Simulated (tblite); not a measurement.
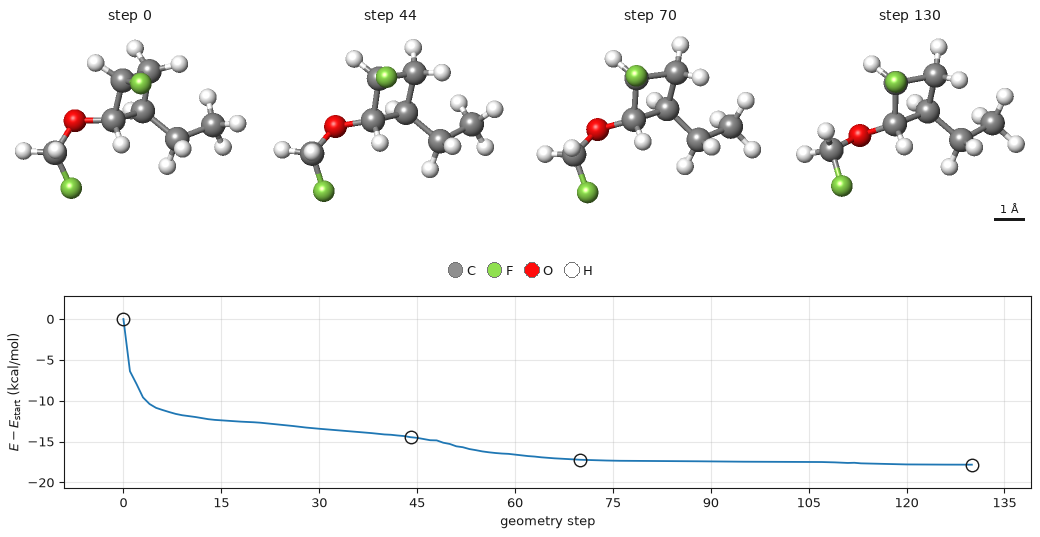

Frames of a relaxation of C7H12F2O, marked on the history of the run. Style: ball-and-stick. Shown at a tilt.

All numbers below come from tblite 0.8.0, GFN2-xTB geometry optimisation, gas phase. 

Describe the path.

The atom that moves furthest after the best rigid fit is an H atom (1.23 Å). Largest moves by element: H 1.23 Å, F 1.00 Å, O 0.58 Å, C 0.50 Å. Among the contacts that change: C–C 1.490 → 1.543 Å, C–O 1.380 → 1.414 Å, C–C 1.493 → 1.524 Å, C–H 1.121 → 1.092 Å. Among the angles between lasting bonds that change: C–C–H 108.5° → 116.3°, C–C–H 110.2° → 117.4°, C–C–O 110.1° → 117.1°. Among other motions, torsion angles change about C–C by about 55°, C–O by about 45°, C–C by about 25°. After 130 geometry steps the energy has fallen by 17.8 kcal/mol. The run took 1.7 s on 1 thread of Arm Neoverse N1 (shared host). From step 0 to 44: H atoms move most (0.65 Å), energy −14.5 kcal/mol. From step 44 to 70: an H atom moves most (0.68 Å), energy −2.76 kcal/mol. From step 70 to 130: an F atom moves most (0.70 Å), energy −0.60 kcal/mol.

| step | E − E(0), kcal/mol |
| --- | --- |
| 0 | 0.00 |
| 1 | -6.39 |
| 2 | -7.94 |
| 3 | -9.59 |
| 4 | -10.39 |
| 5 | -10.87 |
| 6 | -11.13 |
| 7 | -11.38 |
| 8 | -11.61 |
| 9 | -11.77 |
| 10 | -11.88 |
| 16 | -12.45 |
| 23 | -12.85 |
| 29 | -13.36 |
| 35 | -13.76 |
| 42 | -14.25 |
| 48 | -14.85 |
| 54 | -16.05 |
| 61 | -16.67 |
| 67 | -17.09 |
| 73 | -17.29 |
| 79 | -17.36 |
| 86 | -17.39 |
| 92 | -17.44 |
| 98 | -17.47 |
| 105 | -17.48 |
| 111 | -17.61 |
| 117 | -17.74 |
| 124 | -17.81 |
| 130 | -17.82 |
